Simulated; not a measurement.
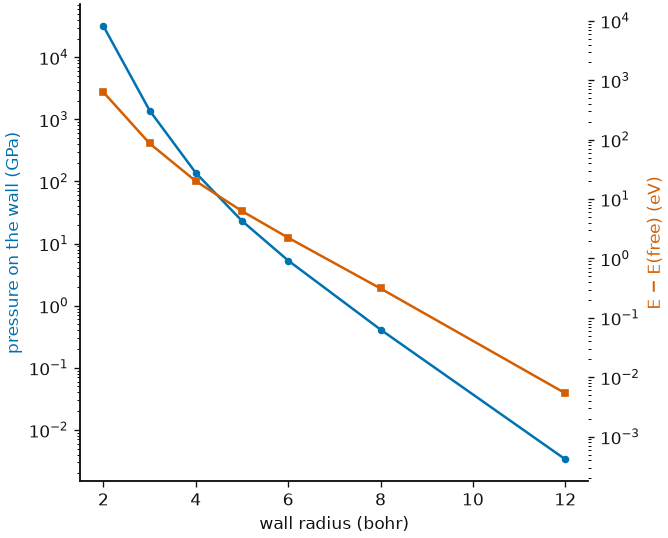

The neutral mendelevium atom; electrons: [Rn] 5f13 7s2 (high spin). It is put inside a hard spherical wall of varying radius. Level of theory: scalar-relativistic Kohn-Sham, PBE, spin-polarised, spherical densities, finite nucleus. Computed with the in-house radial solver. The plot shows the pressure on the wall (left axis) and the energy above the free species (right axis).

Q: How do pressure and energy grow as the wall closes in?

A: The pressure grows from 0.0034 GPa at 12 bohr through 23 GPa at 5 bohr to 32000 GPa at 2 bohr, and the energy above the free species from 0.00537 eV through 6.26 eV to 629.8 eV. The pressure is −dE/dV with V = 4πR³/3.

Cost: 9 timed runs behind this took 0.28 to 0.37 s of wall time each (median 0.33 s), on one thread (processor not recorded).
